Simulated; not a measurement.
# Barriers and T(E) in SiC/AlN/NbN, part 5 of 6

Wanted: barrier heights, local density of states and T(E) for SiC/AlN/NbN. The semiconductor is SiC zinc blende(111), undoped, with its far face capped by hydrogen, and the metal is NbN rock salt(111), with AlN zinc blende(111) between them (whole bilayers). After relaxation the nearest pair at the metal is Nb–Al at 3.14 Å, at a slant. The common net has a side of 3.111 Å, which strains the semiconductor by +0.4 %, the layer between by +0.0 % and the metal by -0.5 %, against typed lattice constants near PBE's. The first steps treat the bulk crystals alone.

PBE DFT, plane waves, PAW files (the session's first sound run).

So far, transmission at the Fermi level (a spin, zone mean): step 5 (T(E) from the semiconductor into the metal, atomic planes …) 0.00108. Also channels of the lower lead: step 5 0.0278.

### 6. T(E) from the semiconductor into the metal, atomic planes in the barrier 6, gap between the electrodes 10.24 Å

Level of this step: PBE DFT, plane waves, PAW files; ballistic transmission by layer matching between semi-infinite leads.

System of this step: SiC/AlN/NbN. The cell holds 35 atoms: 7 C, 7 Si, 10 N, 3 Al, 7 Nb and 1 H. Cell: a = 3.111 Å, b = 3.111 Å, c = 57.641 Å, α = 90.0°, β = 90.0°, γ = 120.0°. Regions: left electrode, 14 atoms (7 C and 7 Si); barrier, 6 atoms (3 N and 3 Al); right electrode, 14 atoms (7 Nb and 7 N). Vacuum lies along c.

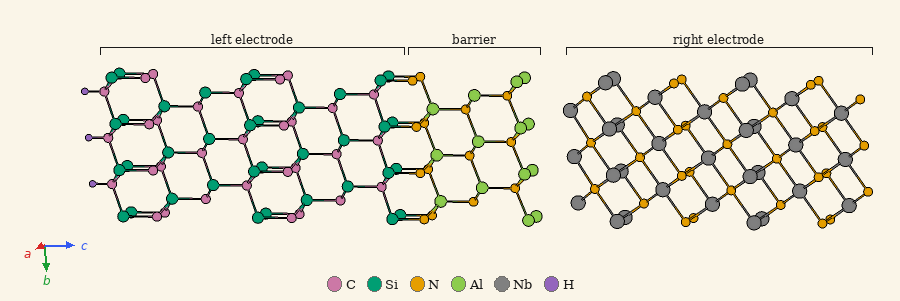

The cell of this step (carbon pink, silicon teal, nitrogen orange, aluminium green, niobium grey, hydrogen purple). Bonds to atoms that aren't drawn are left out. 1×3×1 cells are drawn. Some periodic images of atoms are drawn too.

A thicker layer between them.

Input file input.yaml:

```yaml
crystal:
  lattice:
    - [3.111, 0.0, 0.0]
    - [-1.5555, 2.6942050312, 0.0]
    - [0.0, 0.0, 57.6412370854]
  atoms:
    - { symbol: C, position: [0.66666667, 0.33333333, 0.1405243955] }
    - { symbol: Si, position: [0.0, 0.0, 0.151439953] }
    - { symbol: C, position: [0.0, 0.0, 0.1843543201] }
    - { symbol: Si, position: [0.33333333, 0.66666667, 0.1952698775] }
    - { symbol: C, position: [0.33333333, 0.66666667, 0.2281842447] }
    - { symbol: Si, position: [0.66666667, 0.33333333, 0.2390998021] }
    - { symbol: C, position: [0.66666667, 0.33333333, 0.2720141693] }
    - { symbol: Si, position: [0.0, 0.0, 0.2829297267] }
    - { symbol: C, position: [0.0, 0.0, 0.3158440938] }
    - { symbol: Si, position: [0.33333333, 0.66666667, 0.3267596513] }
    - { symbol: C, position: [0.33333333, 0.66666667, 0.3596740184] }
    - { symbol: Si, position: [0.66666667, 0.33333333, 0.3705895758] }
    - { symbol: C, position: [0.66666667, 0.33333333, 0.4037027136] }
    - { symbol: Si, position: [0.0, 0.0, 0.4141020808] }
    - { symbol: "N", position: [0.0, 0.0, 0.4452577118] }
    - { symbol: Al, position: [0.33333333, 0.66666667, 0.4574560804] }
    - { symbol: "N", position: [0.33333333, 0.66666667, 0.4895507492] }
    - { symbol: Al, position: [0.66666667, 0.33333333, 0.5017796307] }
    - { symbol: "N", position: [0.66666667, 0.33333333, 0.5339682042] }
    - { symbol: Al, position: [0.0, 0.0, 0.5470034344] }
    - { symbol: Nb, position: [0.33333333, 0.66666667, 0.5917558152] }
    - { symbol: "N", position: [0.66666667, 0.33333333, 0.6118053879] }
    - { symbol: Nb, position: [0.0, 0.0, 0.6336877649] }
    - { symbol: "N", position: [0.33333333, 0.66666667, 0.6559488012] }
    - { symbol: Nb, position: [0.66666667, 0.33333333, 0.6782098376] }
    - { symbol: "N", position: [0.0, 0.0, 0.7004708739] }
    - { symbol: Nb, position: [0.33333333, 0.66666667, 0.7227319102] }
    - { symbol: "N", position: [0.66666667, 0.33333333, 0.7449929465] }
    - { symbol: Nb, position: [0.0, 0.0, 0.7672539828] }
    - { symbol: "N", position: [0.33333333, 0.66666667, 0.7895150191] }
    - { symbol: Nb, position: [0.66666667, 0.33333333, 0.8117760554] }
    - { symbol: "N", position: [0.0, 0.0, 0.8340370917] }
    - { symbol: Nb, position: [0.33333333, 0.66666667, 0.856298128] }
    - { symbol: "N", position: [0.66666667, 0.33333333, 0.8785591643] }
    - { symbol: H, position: [0.66666667, 0.33333333, 0.1214408357] }
kpoints:
  mp_grid: { grid: [12, 12, 1] }
scf:
  occupations: { method: fermi_dirac, width: 0.1 }
  max_iter: 150
hamiltonian:
  xc: pbe
efield:
  axis: 3
  dipole_correction: true
output:
  transmission:
    kmesh: [18, 18]
    e_range: [-2.5, 2.5]
    de: 0.05
    leads: [[5, 7], [27, 29]]
  dos: { projected: true, e_range: [-6, 5], de: 0.05 }
  write_potential: true
  write_density: true
  volumetric_format: npy
```

The run is started by

```bash
$ dft run input.yaml --threads 4 --pin off --max-ram 16384MiB --backend cpu --events-out ev --progress --plain --runs-dir out
```

Numbers of over 12 decimals in the logs are rounded to 6 here.

What it wrote:

```text
[...]
Crystal: 35 atoms, lattice volume = 483.130 Å³
Basis set: ecut = 420 eV, 9373 PW (Γ)
Bands: 139, of which v1, the nominal top of the filled ones, is band 104 counted from 1 (103 counted from 0)
Symmetry: 6 space group operations
[...]
k-points: 19 of 144 (time reversal used)
[...]
SCF iter   1: F=—  HF=-43563.580714 eV  |F-HF|=—  |Δ(HF+E_count)|=         —  Δρ=6.26e-3  dr2=3.87e0  ethr=1.77e-3  p=-0.158 e·Å  D=-5.92e-2 V/Å  ΔV_dip=3.41 eV  dr2_dipole=2.01e-1  V_vac-E_F(+/−)=7.06/3.63 eV  ⟨swp⟩=7.8  Hψ=13107  notcnv=0  defer=135
[...]
SCF iter  23: F=-43563.341485 eV  HF=-43563.341485 eV  |F-HF|=1.15e-8  |Δ(HF+E_count)|=   1.69e-9  Δρ=3.74e-7  dr2=1.03e-8  ethr=4.83e-11  p=-0.213 e·Å  D=-7.99e-2 V/Å  ΔV_dip=4.60 eV  dr2_dipole=1.56e-9  V_vac-E_F(+/−)=7.36/2.76 eV  ⟨swp⟩=16.2  Hψ=9213  notcnv=0
[...]
SCF 1 converged in 23 iterations: F = -43563.341485 eV  dr2 = 1.03e-8
[...]
transmission: 183 of 1813 steps passed
transmission: 363 of 1813 steps passed
[...]
transmission: 1813 of 1813 steps passed
[...]
SCF converged after 23 iterations
Free energy (F): -43563.341485 eV
[...]
Internal energy: -43563.085620 eV  (E = F + TS)
E sigma→0 (E₀):  -43563.213553 eV
Entropy (-TS):   -0.255866 eV (-7.310 meV/atom)
Fermi energy:    9.612316 eV
Dipole field:    D = -0.079891 V/Å  (p = -0.213303 e·Å, saw-weighted, corrected)
Work function:   Φ+ = 7.3658 eV   Φ− = 2.7609 eV
[...]
--- Band table (eV; the first three rows and the last of 19) ---
  k-point 0: bands = [... 100 lower, 8.3331, 8.3331, 8.4285, 8.8534, 8.8534, 8.9843, 9.5339, 9.5339, ... 31 higher]
  k-point 1: bands = [... 100 lower, 8.3207, 8.5215, 8.6143, 8.8563, 9.0658, 9.1313, 9.5112, 9.6518, ... 31 higher]
  k-point 2: bands = [... 100 lower, 8.5081, 8.7126, 8.8853, 8.9874, 9.3615, 9.4599, 9.6211, 10.0367, ... 31 higher]
  k-point 18: bands = [... 100 lower, 9.2317, 9.3592, 9.6567, 9.9243, 10.0157, 10.0858, 10.4373, 10.4895, ... 31 higher]
--- Transmission ---
  basis      : 73 plane waves across, 49 finite elements along
  points     : 37, standing for a mesh of 18 x 18
[...]
channels       : 2.777778e-2 a spin
[...]
slowest decay  : 0.0758 /Å at (0.4444, 0.0556)
[...]
channels       : 1.672840e0 a spin
[...]
slowest decay  : 0.0103 /Å at (0.2778, 0.1667)
  junction   : crystal 0 to crystal 1, 16.94 to 41.53 Å
    transmission   : 1.138694e-3 a spin
[...]
```

Wall time 2.7 min (4 threads of Arm Neoverse V2, shared host); peak memory 2.5 GiB; 11 min of CPU time.

Numbers from this step:

```
free energy                                         : -43563.3415 eV
Fermi energy                                        : 9.612 eV
transmission at the Fermi level (a spin, zone mean) : 0.001139
potential step in the lower lead                    : 111.7 meV
potential step in the upper lead                    : 36.6 meV
```

One spin. The transmission, zone mean by energy, zero at the Fermi level:

```csv
energy (eV),"transmission, zone mean"
-2.5000,0.00128
-2.2500,5.9e-4
-2.0000,0.00228
-1.8500,0.00983
-1.7500,0.00368
-1.5000,6.3e-6
-1.2500,0
-1.0000,0
-0.7500,0
-0.5000,0
-0.2500,0
0.0000,0.00114
0.1000,0.0217
0.2500,0.00277
0.5000,0.00280
0.7500,0.00335
1.0000,0.0178
1.2500,0.0274
1.5000,0.0331
1.7500,0.0653
1.9000,0.0996
2.0000,0.0839
2.2500,0.0941
2.3000,0.104
2.5000,0.0814
```

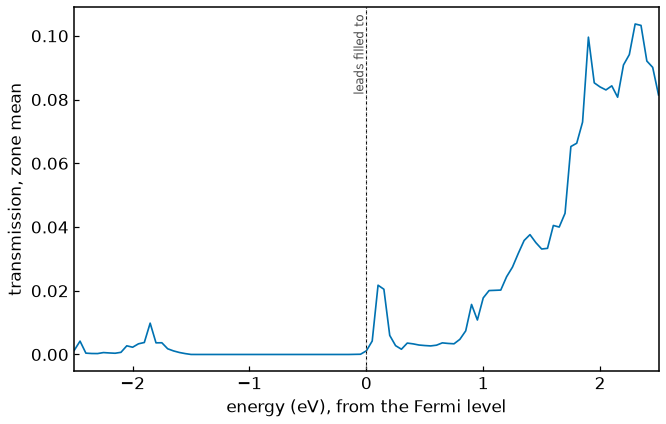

Transmission, zone mean, plotted against energy.

One spin. Table of open channels, zone mean by energy, zero at the Fermi level:

```csv
energy (eV),lower lead,upper lead
-2.5000,0.972,0.731
-2.2500,0.657,0.824
-2.0000,0.435,0.975
-1.7500,0.231,1.13
-1.5000,0.00309,1.17
-1.2500,0,1.35
-1.0000,0,1.46
-0.7500,0,1.48
-0.5000,0,1.67
-0.2500,0,1.83
0.0000,0.0278,1.67
0.2500,0.0648,1.99
0.5000,0.139,1.99
0.7500,0.176,2.15
1.0000,0.306,2.40
1.2500,0.343,2.38
1.5000,0.472,2.49
1.7500,0.528,2.34
2.0000,0.602,2.09
2.2500,0.713,1.70
2.5000,0.898,1.55
```

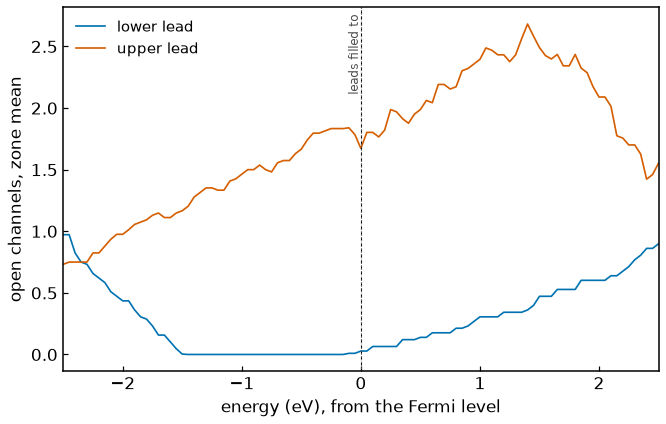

Open channels, zone mean, plotted against energy.

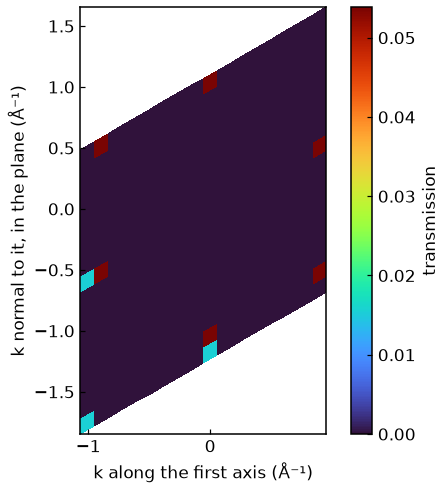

Transmission over k1 and k2. At 0.0000 eV from the Fermi level.

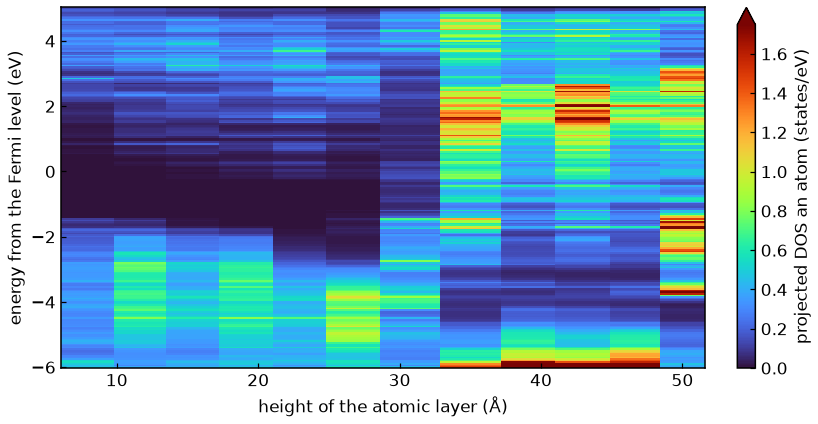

Projected DOS an atom over height of the atomic layer and energy from the Fermi level. Layers: H C Si C Si C Si C Si C Si C Si C Si N Al N Al N Al Nb N Nb N Nb N Nb N Nb N Nb N Nb N; projections on atoms miss part of the total, and the computed bands can run out at the top of the range; a column is the mean of 3 neighbouring layers, the last of those left over.

The semiconductor's channels close between -1.50 and -0.10 eV. In the worse lead the potential repeats within 112 meV, which the program flags as too much for a lead, so a field runs through the lead, as a polar stacking gives, or the lead is short. At one or more of this run's solves the program warned of density in the dipole ramp over its bound, where dipole, forces and levels can be off.

### 7. T(E) from the semiconductor into the metal, atomic planes in the barrier 8, gap between the electrodes 12.8 Å

System of this step: SiC/AlN/NbN. The cell holds 37 atoms: 7 C, 7 Si, 11 N, 4 Al, 7 Nb and 1 H. Its edges and angles: a = 3.111 Å, b = 3.111 Å, c = 60.202 Å, α = 90.0°, β = 90.0°, γ = 120.0°. Regions: left electrode, 14 atoms (7 C and 7 Si); barrier, 8 atoms (4 N and 4 Al); right electrode, 14 atoms (7 Nb and 7 N). Vacuum lies along c.

A thicker layer between them.

Input file input.yaml:

```yaml
crystal:
  lattice:
    - [3.111, 0.0, 0.0]
    - [-1.5555, 2.6942050312, 0.0]
    - [0.0, 0.0, 60.2015141413]
  atoms:
    - { symbol: C, position: [0.66666667, 0.33333333, 0.1345481109] }
    - { symbol: Si, position: [0.0, 0.0, 0.1449994466] }
    - { symbol: C, position: [0.0, 0.0, 0.1765140167] }
    - { symbol: Si, position: [0.33333333, 0.66666667, 0.1869653524] }
    - { symbol: C, position: [0.33333333, 0.66666667, 0.2184799226] }
    - { symbol: Si, position: [0.66666667, 0.33333333, 0.2289312583] }
    - { symbol: C, position: [0.66666667, 0.33333333, 0.2604458284] }
    - { symbol: Si, position: [0.0, 0.0, 0.2708971641] }
    - { symbol: C, position: [0.0, 0.0, 0.3024117342] }
    - { symbol: Si, position: [0.33333333, 0.66666667, 0.3128630699] }
    - { symbol: C, position: [0.33333333, 0.66666667, 0.3443776401] }
    - { symbol: Si, position: [0.66666667, 0.33333333, 0.3548289758] }
    - { symbol: C, position: [0.66666667, 0.33333333, 0.3865338631] }
    - { symbol: Si, position: [0.0, 0.0, 0.3964909614] }
    - { symbol: "N", position: [0.0, 0.0, 0.4263215916] }
    - { symbol: Al, position: [0.33333333, 0.66666667, 0.4380011825] }
    - { symbol: "N", position: [0.33333333, 0.66666667, 0.4687309149] }
    - { symbol: Al, position: [0.66666667, 0.33333333, 0.480439721] }
    - { symbol: "N", position: [0.66666667, 0.33333333, 0.5112593644] }
    - { symbol: Al, position: [0.0, 0.0, 0.5229681705] }
    - { symbol: "N", position: [0.0, 0.0, 0.5537878139] }
    - { symbol: Al, position: [0.33333333, 0.66666667, 0.566268676] }
    - { symbol: Nb, position: [0.66666667, 0.33333333, 0.6091178074] }
    - { symbol: "N", position: [0.0, 0.0, 0.6283147029] }
    - { symbol: Nb, position: [0.33333333, 0.66666667, 0.6492664563] }
    - { symbol: "N", position: [0.66666667, 0.33333333, 0.6705807653] }
    - { symbol: Nb, position: [0.0, 0.0, 0.6918950742] }
    - { symbol: "N", position: [0.33333333, 0.66666667, 0.7132093832] }
    - { symbol: Nb, position: [0.66666667, 0.33333333, 0.7345236921] }
    - { symbol: "N", position: [0.0, 0.0, 0.7558380011] }
    - { symbol: Nb, position: [0.33333333, 0.66666667, 0.77715231] }
    - { symbol: "N", position: [0.66666667, 0.33333333, 0.798466619] }
    - { symbol: Nb, position: [0.0, 0.0, 0.8197809279] }
    - { symbol: "N", position: [0.33333333, 0.66666667, 0.8410952369] }
    - { symbol: Nb, position: [0.66666667, 0.33333333, 0.8624095458] }
    - { symbol: "N", position: [0.0, 0.0, 0.8837238548] }
    - { symbol: H, position: [0.66666667, 0.33333333, 0.1162761452] }
kpoints:
  mp_grid: { grid: [12, 12, 1] }
scf:
  occupations: { method: fermi_dirac, width: 0.1 }
  max_iter: 150
hamiltonian:
  xc: pbe
efield:
  axis: 3
  dipole_correction: true
output:
  transmission:
    kmesh: [18, 18]
    e_range: [-2.5, 2.5]
    de: 0.05
    leads: [[5, 7], [29, 31]]
  dos: { projected: true, e_range: [-6, 5], de: 0.05 }
  write_potential: true
  write_density: true
  volumetric_format: npy
```

What it wrote:

```text
[...]
Crystal: 37 atoms, lattice volume = 504.589 Å³
Basis set: ecut = 420 eV, 9837 PW (Γ)
Bands: 145, of which v1, the nominal top of the filled ones, is band 108 counted from 1 (107 counted from 0)
Symmetry: 6 space group operations
[...]
k-points: 19 of 144 (time reversal used)
[...]
channels       : 1.672840e0 a spin
[...]
slowest decay  : 0.0106 /Å at (0.2778, 0.1667)
  junction   : crystal 0 to crystal 1, 16.94 to 44.35 Å
    transmission   : 2.903435e-4 a spin
[...]
[key lines of the parts left out:]
SCF converged after 18 iterations
Free energy (F): -44487.491018 eV
Fermi energy:    9.611620 eV
Dipole field:    D = -0.076449 V/Å  (p = -0.213181 e·Å, saw-weighted, corrected)
Work function:   Φ+ = 7.3634 eV   Φ− = 2.7612 eV
```

Elapsed: 2.7 min, on 4 threads; peak memory 2.7 GiB.

The semiconductor's channels close between -1.50 and -0.10 eV. In the worse lead the potential repeats within 113 meV, which the program flags as too much for a lead, so a field runs through the lead, as a polar stacking gives, or the lead is short. At one or more of this run's solves the program warned of density in the dipole ramp over its bound, where dipole, forces and levels can be off.

### 8. Comparing the runs

Times are for 4 threads of Arm Neoverse V2, shared host. Results by setting:

```csv
no.,gap between the electrodes (Å),potential step in the lower lead (meV),time,memory (GiB)
1,7.68,90.8,2.6 min,2.3
2,10.24,111.7,2.7 min,2.5
3,12.8,113,2.7 min,2.7
```

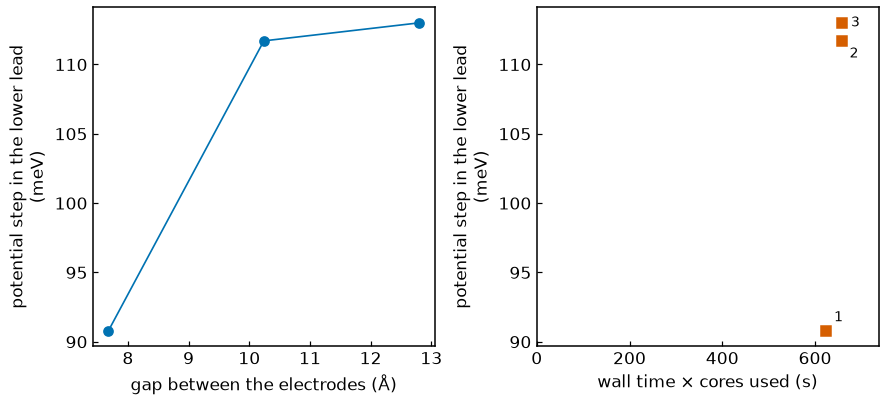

The series as plots; the last panel sets the first result against cost, with the runs numbered as in the table.

The runs together. The transmission, zone mean by energy, zero at the Fermi level:

```csv
energy (eV),7.68,10.24,12.8
-2.5000,0.00466,0.00128,4.2e-4
-2.2500,0.00571,5.9e-4,5.3e-5
-2.0000,0.0369,0.00228,4.1e-4
-1.7500,0.0160,0.00368,7.4e-4
-1.5000,4.5e-5,6.3e-6,3.0e-6
-1.2500,0,0,0
-1.0000,0,0,0
-0.7500,0,0,0
-0.5000,0,0,0
-0.2500,0,0,0
0.0000,0.00108,0.00114,2.9e-4
0.2500,0.00738,0.00277,0.00106
0.5000,0.0136,0.00280,0.00101
0.7500,0.0127,0.00335,0.00148
1.0000,0.0692,0.0178,0.00726
1.2500,0.0756,0.0274,0.0204
1.4000,0.0850,0.0376,0.0348
1.5000,0.0624,0.0331,0.0291
1.6500,0.104,0.0400,0.0346
1.7500,0.0931,0.0653,0.0568
1.9000,0.115,0.0996,0.0822
2.0000,0.0798,0.0839,0.0572
2.2500,0.0757,0.0941,0.0490
2.3000,0.0803,0.104,0.0555
2.5000,0.0699,0.0814,0.0432
```

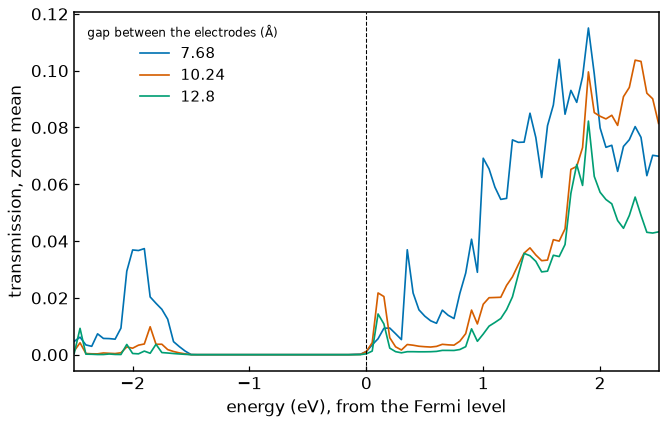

Transmission, zone mean against energy.

(Part 5 of 6 ends here.)

[Logs are printed without paths, hosts, clocks, repeated set-up lines and the standing remarks that a program may print on its own settings, such as how far it seeks lower states.]

[Hosts, paths, dates, database ids (printed as entryN), source tags and the programs' standing remarks are cut or masked in the printed files.]
